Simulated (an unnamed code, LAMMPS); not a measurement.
# Structural relaxation of amorphous Al2O3 at 2.62 g/cm^3 (90 atoms), part 2 of 4

How does amorphous Al2O3 at 2.62 g/cm^3 (90 atoms) relax, and what do bonds, charges and levels look like afterwards?

unnamed code; Kohn-Sham DFT, PBE, PAW (set soft_2), plane waves.

The cell: 36 Al and 54 O. The quench rate of 50 K/ps is orders of magnitude faster than experiment. The starting topology of bonds comes from the classical model. Only the Γ point is sampled in the main run, in a cell whose shortest periodic width is 11 Å.

So far. Step 3 (Single point at the start): Neighbours are counted within 2.19 Å (O-Al).

### 4. Relaxation

With the cell held, the atoms are moved downhill towards a nearby minimum.

The input, input.yaml:

```yaml
crystal:
  lattice:
    - [10.5128, 0.0, 0.0]
    - [0.0, 10.5128, 0.0]
    - [0.0, 0.0, 10.5128]
  atoms:
    [... the 90 atom lines of step 3 ...]
kpoints:
  mp_grid: { grid: [1, 1, 1] }
hamiltonian:
  xc: pbe
scf:
  occupations: { method: fermi_dirac, width: 0.025 }
output:
  forces: true
relax:
  f_tol: 0.04
  max_steps: 250
```

On the command line:

```bash
$ dft run input.yaml --threads 4 --pin off --max-ram 8192MiB --backend cpu --events-out ev --progress --plain --runs-dir out
```

Numbers of over 12 decimals in the logs are rounded to 6 here.

What it wrote:

```text
[...]
Crystal: 90 atoms, lattice volume = 1161.864 Å³
Basis set: ecut = 420 eV, 22743 PW (Γ), exchange–correlation on 144×144×144 points (8 copies of the dense FFT grid, shifted against one another)
Bands: 306, of which v1, the nominal top of the filled ones, is band 216 counted from 1 (215 counted from 0)
Symmetry: 1 space group operations
[...]
k-points: 1
[...]
SCF iter   1: F=—  HF=-50110.543030 eV  |F-HF|=—  |Δ(HF+E_count)|=         —  Δρ=2.20e-3  dr2=8.51e-2  ethr=1.77e-3  ⟨swp⟩=6.0  Hψ=1372  notcnv=0  defer=39
[...]
SCF iter   6: F=-50110.539450 eV  HF=-50110.539456 eV  |F-HF|=5.66e-6  |Δ(HF+E_count)|=   3.15e-5  Δρ=2.99e-5  dr2=1.38e-5  ethr=9.26e-9  ⟨swp⟩=3.0  Hψ=958  notcnv=0
SCF 1 converged in 6 iterations: F = -50110.539450 eV  dr2 = 1.38e-5
[...]
relax step   1: F+E_penalty+E_count = -50110.53944984 eV  Δ(F+E_penalty+E_count) = +0.000e0 eV  max|allowed force component| = 1.390e0 eV/Å  Δτ_max = 0.0000 Å  (6 SCF iters, dr2 threshold 4.00e-5 eV, accepted)
[...]
relax step   2: F+E_penalty+E_count = -50111.49949316 eV  Δ(F+E_penalty+E_count) = -9.600e-1 eV  max|allowed force component| = 8.782e-1 eV/Å  Δτ_max = 0.0688 Å  (5 SCF iters, dr2 threshold 1.00e-4 eV, accepted)
[...]
relax step   3: F+E_penalty+E_count = -50112.22702418 eV  Δ(F+E_penalty+E_count) = -7.275e-1 eV  max|allowed force component| = 3.277e-1 eV/Å  Δτ_max = 0.1212 Å  (6 SCF iters, dr2 threshold 4.82e-5 eV, accepted)
relax step   4: F+E_penalty+E_count = -50112.60239484 eV  Δ(F+E_penalty+E_count) = -3.754e-1 eV  max|allowed force component| = 2.428e-1 eV/Å  Δτ_max = 0.2000 Å  (7 SCF iters, dr2 threshold 1.50e-5 eV, accepted)
relax step   5: F+E_penalty+E_count = -50112.68907590 eV  Δ(F+E_penalty+E_count) = -8.668e-2 eV  max|allowed force component| = 9.159e-2 eV/Å  Δτ_max = 0.1459 Å  (7 SCF iters, dr2 threshold 8.21e-6 eV, accepted)
[...]
relax step   6: F+E_penalty+E_count = -50112.69614697 eV  Δ(F+E_penalty+E_count) = -7.071e-3 eV  max|allowed force component| = 2.954e-2 eV/Å  Δτ_max = 0.0641 Å  (9 SCF iters, accepted)
SCF converged after 9 iterations
Free energy (F): -50112.696147 eV
[...]
Internal energy: -50112.696147 eV  (E = F + TS)
E sigma→0 (E₀):  -50112.696147 eV
Fermi energy:    5.065318 eV
[...]
--- Forces (eV/Å), atoms counted from 1 ---
  atom   1  Al    -0.00744508    -0.00797293     0.01386109
  atom   2  Al     0.00139228     0.01425703     0.00184009
  atom   3  Al    -0.00300237    -0.01172987    -0.00833133
  atom   4  Al    -0.01106522    -0.00221428     0.00845756
  atom   5  Al     0.01303189     0.00757945     0.01393518
  atom   6  Al    -0.00848467     0.00633807     0.00168939
  atom   7  Al     0.00638132     0.00576585     0.00912675
  atom   8  Al     0.01165006     0.00109380     0.00293924
  atom   9  Al     0.00102779    -0.00328736    -0.01974621
  atom  10  Al    -0.00504444    -0.00719002    -0.00579905
  atom  11  Al     0.00213641    -0.00967833     0.00612235
  atom  12  Al     0.00514939     0.00184744    -0.00102998
  atom  13  Al     0.00044630     0.00261122     0.00302761
  atom  14  Al    -0.00309233     0.00759963     0.00404591
[...]
atom  89  O      0.00111596     0.00517821     0.00883180
  atom  90  O      0.00374432     0.00352091     0.00471563
  max |Σ_I F_I| component: 1.09e-4 eV/Å
--- Relaxed structure (6 steps of the walk, 6 accepted, 0 SCFs on fresh bases) ---
  F+E_penalty+E_count = -50112.69614697 eV   max|allowed force component| = 2.954e-2 eV/Å
  atoms:
    - { symbol: Al, position: [0.224280, 0.524188, 0.629329] }
    - { symbol: Al, position: [0.415793, 0.884882, 0.385468] }
    - { symbol: Al, position: [0.662109, 0.560036, 0.256496] }
    - { symbol: Al, position: [0.470065, 0.439672, 0.466883] }
[...]
- { symbol: O, position: [0.533782, 0.565684, 0.149350] }
```

It took 31 s on 4 threads of AMD EPYC 7B13 (Zen 3), shared host; peak memory 1.3 GiB.

Relaxation path:

```tsv
step	energy less that of the first step (eV)	largest force component (eV/Å)
1	0.0000	1.3896
2	-0.9600	0.8782
3	-1.6876	0.3277
4	-2.0629	0.2428
5	-2.1496	0.0916
6	-2.1567	0.0295
```

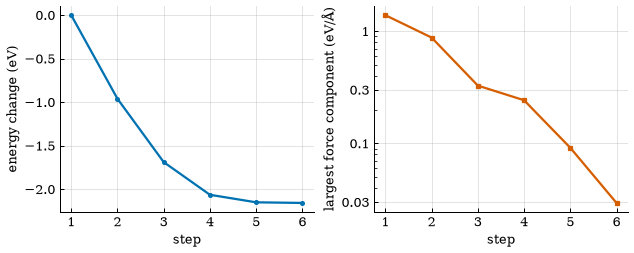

Energy and largest force along the relaxation.

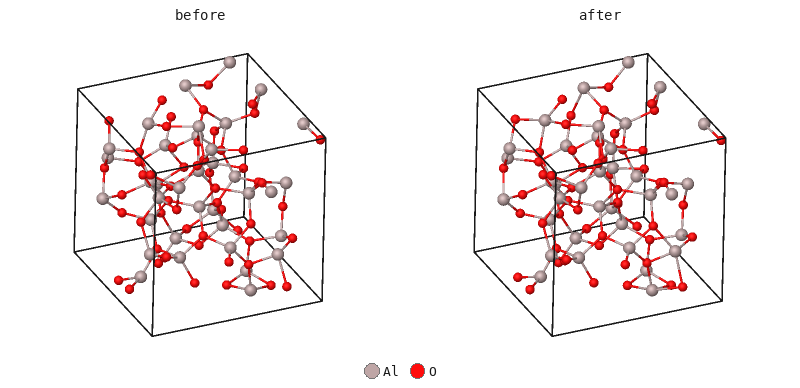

The structure before and after the relaxation, drawn at the same scale.

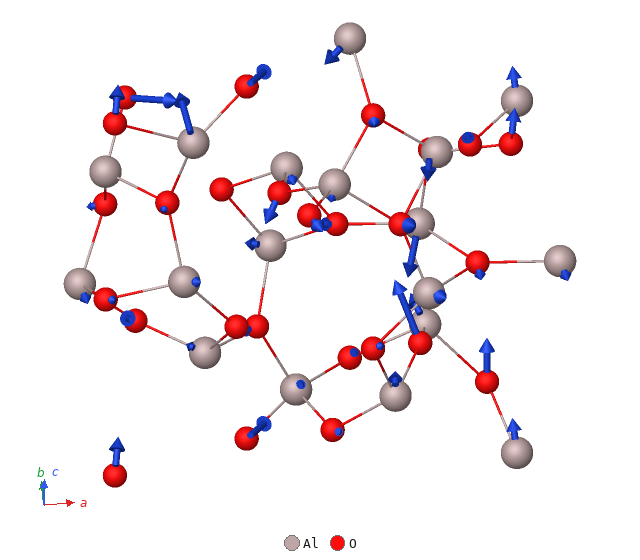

Displacements in the relaxation, exaggerated; the longest in the cell stands for 0.39 Å. Drawn is a slice 4 Å thick, seen at a slant to the ac plane. Bonds to atoms that aren't drawn are left out.

The atoms that moved most (Å):

```tsv
atom	dx	dy	dz	length
O61	-0.128	0.201	0.304	0.386
O46	0.285	-0.211	0.150	0.385
Al28	-0.050	0.343	0.044	0.349
O52	0.142	0.278	-0.126	0.336
O55	-0.159	0.220	-0.104	0.290
Al17	-0.064	-0.141	-0.232	0.279
O39	-0.017	-0.129	0.225	0.260
O59	-0.206	0.041	-0.144	0.255
```

The relaxation changed the energy by -24.0 meV/atom, and atoms moved by 0.15 Å r.m.s., 0.39 Å at most.

### 5. Local order after relaxation

Bonds before and after, by the cutoffs listed below:

```tsv
pair	bonds before	bonds after	mean before (Å)	mean after (Å)	spread before (Å)	spread after (Å)
O-Al	147	151	1.799	1.823	0.088	0.082
```

Density 2.62 g/cm³, 12.91 Å³ an atom.

Pair distribution functions g(r), in bins of 0.2 Å:

```tsv
r (Å)	total	O-O	O-Al	Al-Al
1.60	0.33	0.00	0.68	0.00
1.80	4.23	0.00	8.80	0.00
2.00	0.62	0.00	1.30	0.00
2.20	0.02	0.00	0.05	0.00
2.40	0.11	0.26	0.04	0.00
2.60	0.58	1.16	0.03	0.90
2.80	1.15	2.84	0.15	0.36
3.00	1.67	3.45	0.23	1.98
3.20	1.25	1.06	0.63	3.55
3.40	0.97	0.62	0.83	2.17
3.60	0.84	0.52	1.27	0.28
3.80	0.72	0.51	1.02	0.30
4.00	0.95	0.71	1.31	0.40
4.20	1.08	0.49	1.77	0.36
4.40	1.14	0.43	1.65	1.17
4.60	1.21	0.97	1.44	1.04
4.80	1.00	1.23	0.94	0.66
5.00	0.90	1.25	0.56	1.12
5.20	0.92	1.43	0.47	1.11
```

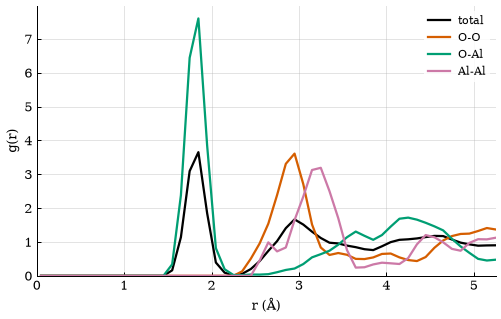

Pair distribution functions, lightly smoothed.

Bonds by pair of elements; cutoffs follow the first minimum of g(r), held within bounds set by covalent radii, and pairs that aren't listed don't count as bonded:

```tsv
pair A-B	cutoff (Å)	bonds	mean length (Å)	spread (Å)	shortest (Å)	B about A	A about B
O-Al	2.33	151	1.82	0.082	1.68	2.80	4.19
```

How many atoms have how many bonded neighbours:

```tsv
element	mean	2	3	4	5
Al	4.19	0	0	29	7
O	2.80	12	41	1	0
```

Bond angles, per cent of each kind in bins of 5°:

```tsv
angle (°)	O-Al-O	Al-O-Al
75–80	2.1	0.0
80–85	5.7	0.0
85–90	4.5	2.1
90–95	7.0	11.3
95–100	7.8	3.5
100–105	13.5	2.8
105–110	15.2	5.7
110–115	19.3	8.5
115–120	11.1	12.8
120–125	3.7	13.5
125–130	2.5	12.1
130–135	2.1	13.5
135–140	1.6	2.8
140–145	0.4	3.5
145–150	0.0	5.7
150–155	0.4	0.7
155–160	0.0	0.0
160–165	1.6	0.7
165–170	1.2	0.0
170–175	0.4	0.7
```

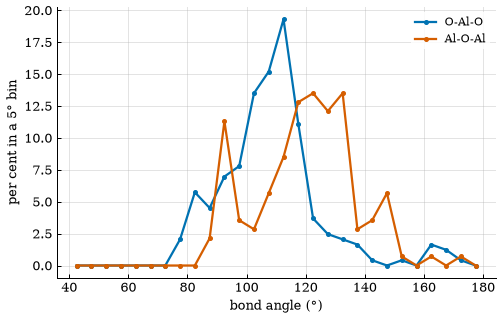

Distributions of the most common bond angles.

Bond angles (no mean is given where the spread exceeds 20°):

```tsv
angle	count	mean (°)	spread (°)
O-Al-O	244	108	16.8
Al-O-Al	141	120	17
```

Oxygen atoms by the number of network formers (Si, P, Ge, B, Al, As, Ga) bound to them:

```tsv
network formers bound to O	O atoms	per cent
0	0	0
1	0	0
2	12	22.2
3	41	75.9
4	1	1.9
```

Network units: each former by its oxygen neighbours and how many of them bridge to another former:

```tsv
former	O neighbours	bridging O	atoms
Al	4	4	29
Al	5	5	7
```

Bond length by coordination (bonds to H left out):

```tsv
element	coordination	atoms	mean bond length (Å)
Al	4	29	1.80
Al	5	7	1.91
O	2	12	1.71
O	3	41	1.84
O	4	1	1.97
```

Rings of the network by King's shortest-path rule, up to 12 atoms, one path for each pair of neighbours; H, halogens, alkali and alkaline-earth atoms are left out, and the last column divides by all other atoms, bonded or not:

```tsv
ring size (atoms)	rings	per network atom
4	13	0.144
6	35	0.389
8	53	0.589
10	28	0.311
12	3	0.033
```

For some of the pairs, g(r) has its first main peak near 2.9 Å (O-O) and 1.8 Å (O-Al). Counting bonds as in the table, 81 % of Al atoms have 4 and 76 % of O atoms have 3 bonded neighbours. The O-Al-O angle averages 108° with a spread of 17°. 22 % of the oxygens bridge two formers (Al) and 0 % are non-bridging; 76 % join three; 2 % join four. The commonest Al unit has 4 oxygens, 4 of them shared with other formers (29 of 36 atoms). Bonds at O atoms with 2 neighbours average 1.71 Å, against 1.84 Å at those with 3. Rings of 8 atoms are the most common (40 % of those counted); sizes run from 4 to 12, where the search stops.

(Part 2 of 4 ends here.)

[Logs are printed without paths, hosts, clocks, repeated set-up lines and the standing remarks that a program may print on its own settings, such as how far it seeks lower states.]

[Hosts, paths, dates, database ids (printed as entryN), source tags and the programs' standing remarks are cut or masked in the printed files.]
